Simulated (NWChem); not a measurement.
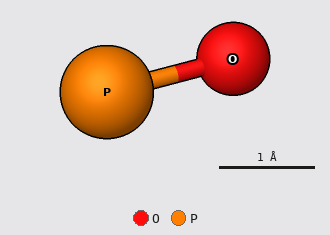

**Figure 1.** The structure (ball-and-stick view, seen at a tilt).

## Energy and gradient calculation, with input and output: PO (part 1 of 2)

System: PO (Phosphorus monoxide), multiplicity 2.
Method: PBE/cc-pVTZ, UKS (NWChem 7.3.0).

The geometry comes from this level: PBE0-D4/def2-TZVP.

### Input
```
start nw
title "Phosphorus monoxide"
memory stack 880 mb heap 220 mb global 1100 mb
charge 0

geometry noautosym nocenter noautoz
O        0.000000       0.000000      -0.009450
P        0.000000       0.000000       1.464540
end

basis spherical bse
O library cc-pVTZ
P library cc-pVTZ
end

dft
xc xpbe96 cpbe96
mult 2
grid xfine
convergence energy 1e-08
maxiter 100
mulliken
noprint "final vectors analysis"
end

task dft gradient
```

Run on 1 thread of Intel Xeon (Emerald Rapids), 12 GiB of memory available, shared host.

Launch command:
```bash
nwchem nw.nw > nw.out
```

### Log
```
Northwest Computational Chemistry Package (NWChem) 7.3.0
             --------------------------------------------------------

           Job information
           ---------------

    nwchem branch   = 7.3.0
    use scalapack   = T
    input           = nw.nw
    prefix          = nw.
    data base       = ./nw.db
    status          = startup
    nproc           =        1

           Memory information
           ------------------

    heap     =     28835838 doubles =      220.0 Mbytes
    stack    =    115343355 doubles =      880.0 Mbytes
    global   =    144179200 doubles =     1100.0 Mbytes (distinct from heap & stack)
    total    =    288358393 doubles =     2200.0 Mbytes
    verify   = yes
    hardfail = no

           Directory information
           ---------------------

  0 permanent = .
  0 scratch   = .

                                NWChem Input Module
                                -------------------

                                Phosphorus monoxide
                                -------------------

 Scaling coordinates for geometry "geometry" by  1.889725989
 (inverse scale =  0.529177249)

                             Geometry "geometry" -> ""
                             -------------------------

 Output coordinates in angstroms (scale by  1.889725989 to convert to a.u.)

  No.       Tag          Charge          X              Y              Z
 ---- ---------------- ---------- -------------- -------------- --------------
    1 O                    8.0000     0.00000000     0.00000000    -0.00945000
    2 P                   15.0000     0.00000000     0.00000000     1.46454000

      Atomic Mass
      -----------

      O                 15.994910
      P                 30.973760

 Effective nuclear repulsion energy (a.u.)      43.0812080679

            Nuclear Dipole moment (a.u.)
            ----------------------------
        X                 Y               Z
 ---------------- ---------------- ----------------
     0.0000000000     0.0000000000    41.3708262050

            XYZ format geometry
            -------------------
     2
 geometry
 O                     0.00000000     0.00000000    -0.00945000
 P                     0.00000000     0.00000000     1.46454000

 ==============================================================================
                                internuclear distances
 ------------------------------------------------------------------------------
       center one      |      center two      | atomic units |  angstroms
 ------------------------------------------------------------------------------
    2 P                |   1 O                |     2.78544  |     1.47399
 ------------------------------------------------------------------------------
                         number of included internuclear distances:          1
 ==============================================================================

                      Basis "ao basis" -> "" (spherical)
                      -----
  [basis functions not shown]

 Summary of "ao basis" -> "" (spherical)
 ------------------------------------------------------------------------------
       Tag                 Description            Shells   Functions and Types
 ---------------- ------------------------------  ------  ---------------------
 O                          cc-pVTZ                 10       30   4s3p2d1f
 P                          cc-pVTZ                 12       34   5s4p2d1f

  pbe96 is a nonlocal functional; adding pw91lda local functional.

                                 NWChem DFT Module
                                 -----------------

                                Phosphorus monoxide

 Summary of "ao basis" -> "ao basis" (spherical)
 ------------------------------------------------------------------------------
       Tag                 Description            Shells   Functions and Types
 ---------------- ------------------------------  ------  ---------------------
 O                          cc-pVTZ                 10       30   4s3p2d1f
 P                          cc-pVTZ                 12       34   5s4p2d1f

  Caching 1-el integrals
  itol2e modified to match energy
  convergence criterion.
  tol_rho modified to match energy
  convergence criterion.

            General Information
            -------------------
          SCF calculation type: DFT
          Wavefunction type:  spin polarized.
          No. of atoms     :     2
          No. of electrons :    23
           Alpha electrons :    12
            Beta electrons :    11
          Charge           :     0
          Spin multiplicity:     2
          Use of symmetry is: off; symmetry adaption is: off
          Maximum number of iterations: 100
          AO basis - number of functions:    64
                     number of shells:    22
          Convergence on energy requested:  1.00D-08
          Convergence on density requested:  1.00D-05
          Convergence on gradient requested:  5.00D-04

              XC Information
              --------------
          PerdewBurkeErnzerhof Exchange Functional  1.000
            Perdew 1991 LDA Correlation Functional  1.000 local
           PerdewBurkeErnz. Correlation Functional  1.000 non-local

             Grid Information
             ----------------
          Grid used for XC integration:  xfine
          Radial quadrature: Mura-Knowles
          Angular quadrature: Lebedev.
          Tag              B.-S. Rad. Rad. Pts. Rad. Cut. Ang. Pts.
          ---              ---------- --------- --------- ---------
          O                   0.60      100           7.0      1454
          P                   1.00      125           7.0      1454
          Grid pruning is: on
          Number of quadrature shells:   225
          Spatial weights used:  Erf1

          Convergence Information
          -----------------------
          Convergence aids based upon iterative change in
          total energy or number of iterations.
          Levelshifting, if invoked, occurs when the
          HOMO/LUMO gap drops below (HL_TOL):  1.00D-02
          DIIS, if invoked, will attempt to extrapolate
          using up to (NFOCK): 10 stored Fock matrices.

                    Damping( 0%)  Levelshifting(0.5)       DIIS
                  --------------- ------------------- ---------------
          dE  on:    start            ASAP                start
          dE off:    2 iters        100 iters           100 iters

      Screening Tolerance Information
      -------------------------------
          Density screening/tol_rho:  1.00D-11
          AO Gaussian exp screening on grid/accAOfunc:  18
          CD Gaussian exp screening on grid/accCDfunc:  20
          XC Gaussian exp screening on grid/accXCfunc:  20
          Schwarz screening/accCoul:  1.00D-09

      Superposition of Atomic Density Guess
      -------------------------------------

 Sum of atomic energies:        -415.43808229

      Non-variational initial energy
      ------------------------------

 Total energy =    -415.590586
 1-e energy   =    -660.048062
 2-e energy   =     201.376267
 HOMO         =      -0.099149
 LUMO         =      -0.099149

   Time after variat. SCF:      0.9

     ---------------------------------------------
      Total Density - Mulliken Population Analysis
     ---------------------------------------------

    Atom       Charge   Shell Charges
 -----------   ------   -------------------------------------------------------
    1 O    8     8.81   1.95  0.25  1.07  0.55  1.36  2.34  1.28  0.00  0.02  0.00
    2 P   15    14.19   2.00  1.91  0.17  1.11  0.74  5.75  0.47  1.12  0.72  0.08  0.08  0.03

     --------------------------------------------
      Spin Density - Mulliken Population Analysis
     --------------------------------------------

    Atom       Charge   Shell Charges
 -----------   ------   -------------------------------------------------------
    1 O    8     0.11   0.00  0.00  0.00  0.00  0.05  0.07 -0.00  0.00  0.00 -0.00
    2 P   15     0.89   0.00  0.00  0.00  0.00  0.00  0.00  0.07  0.37  0.44  0.00  0.01  0.00
   Time prior to 1st pass:      0.9

 Grid_pts file          = ./nw.gridpts.0
 Record size in doubles =  12289        No. of grid_pts per rec  =   3070
 Max. records in memory =    119        Max. recs in file   = *********

 Grid integrated density:      22.999999544349
 Requested integration accuracy:   0.10E-07

           Memory utilization after 1st SCF pass:
           Heap Space remaining (MW):        0.00                  96
          Stack Space remaining (MW):      115.34           115342708
```

Time and hardware: the NWChem run behind this (2 atoms in its input) took 52 s on one thread of Intel Xeon Platinum 8559C (Emerald Rapids). The machine was shared with other jobs.
